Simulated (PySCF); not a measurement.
## SiS: one change and its effect

System: SiS, SMILES [Si]=S.
Method of run A: RKS PBE-D4/def2-TZVPP (PySCF 2.14.0).

Text and figures count atoms from 1; the logs count them from 0 in places.

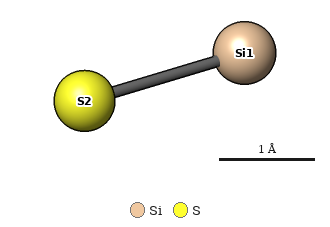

The input geometry (ball-and-stick view, seen at a tilt; atoms are numbered from 1 in the order of the input). Bond lengths as drawn: S–Si 1.93 Å.

**Input, run A**
```python
import json, numpy as np
from pyscf import gto, scf, dft, mp, cc, lib
mol = gto.M(atom="""
Si     0.000000    -0.000000     0.034940
S     -0.000000    -0.000000     1.964759
""", basis='def2-TZVPP', charge=0, spin=0, verbose=3, max_memory=4000)
def mean_field(mol):
    mf = dft.RKS(mol, xc='pbe')
    mf.grids.level = 3
    mf.disp = "d4"
    mf.conv_tol = 1e-10; mf.chkfile = None; mf.max_cycle = 100
    return mf
last = {}
def solved(mol):
    mf = mean_field(mol); mf.kernel(last.get('dm'))
    if not mf.converged: mf = mf.newton().run(mf.mo_coeff, mf.mo_occ).undo_soscf()
    assert mf.converged
    last['dm'] = mf.make_rdm1()
    return mf
out = {}
def energy(mol, gradient=False):
    mf = out['mf'] = solved(mol)
    e = mf.e_tot
    out.update(e=e, ref=mf.e_tot)
    if not gradient: return e
    return e, mf.nuc_grad_method().kernel()
from pyscf.geomopt import as_pyscf_method, geometric_solver
def step(mol):
    mol.verbose = 0; e, g = energy(mol, True)
    print('step  E = %.8f Eh   largest gradient = %.2e Eh/bohr' % (e, abs(g).max()), flush=True); out.setdefault('path', []).append(e)
    return e, g
done, mol = geometric_solver.kernel(as_pyscf_method(mol, step), maxsteps=150, convergence_gmax=3.9e-05, convergence_grms=2.6e-05, convergence_dmax=0.002, convergence_drms=1.3e-03, convergence_energy=1e-06, logIni='quiet.ini')
assert done
print('relaxation converged; final geometry (angstrom):')
print(mol.tostring('raw'))
mol.verbose = 3
print('Total energy: %.8f Eh' % energy(mol))
mf = out.pop('mf')
out['dipole'] = mf.dip_moment(unit='Debye').tolist()
out['x'] = mol.atom_coords(unit='angstrom').tolist()
json.dump(out, open('result.json', 'w'))
```

Command:
```bash
OMP_NUM_THREADS=2 python input.py
```

Hardware: 2 threads of Intel Xeon @ 2.70GHz, 189 GiB of memory available, shared host.

**Output (run A)**
```
step  E = -687.40097854 Eh   largest gradient = 1.26e-02 Eh/bohr
step  E = -687.40120719 Eh   largest gradient = 3.53e-03 Eh/bohr
step  E = -687.40122769 Eh   largest gradient = 1.66e-04 Eh/bohr
step  E = -687.40122774 Eh   largest gradient = 4.33e-06 Eh/bohr
relaxation converged; final geometry (angstrom):
Si         -0.00000000        0.00000000        0.02419544
S           0.00000000       -0.00000000        1.97530644
converged SCF energy = -687.401227735508
Total energy: -687.40122774 Eh
Dipole moment(X, Y, Z, Debye):  0.00000, -0.00000, -1.57952
```

The input of run B differs as follows (lines with − go, lines with + come):
```diff
-    mf = dft.RKS(mol, xc='pbe')
+    mf = dft.RKS(mol, xc='b3lyp')
```

Predict how the results change.

The total energies belong to different methods, so their difference says nothing on which is more stable or more accurate. The functional changes from PBE to b3lyp.

**Output (run B)**
```
step  E = -687.75388047 Eh   largest gradient = 4.87e-03 Eh/bohr
step  E = -687.75391449 Eh   largest gradient = 1.30e-03 Eh/bohr
step  E = -687.75391715 Eh   largest gradient = 2.40e-05 Eh/bohr
step  E = -687.75391716 Eh   largest gradient = 1.88e-06 Eh/bohr
relaxation converged; final geometry (angstrom):
Si          0.00000000       -0.00000000        0.03084558
S          -0.00000000        0.00000000        1.96867575
converged SCF energy = -687.753917155858
Total energy: -687.75391716 Eh
Dipole moment(X, Y, Z, Debye):  0.00000, -0.00000, -1.79464
```

**The two runs side by side**

```tsv
quantity	run A	run B
outcome	converged	converged
total energy (hartree)	−687.401228	−687.753917
wall time (shared host)	14 s	16 s
```
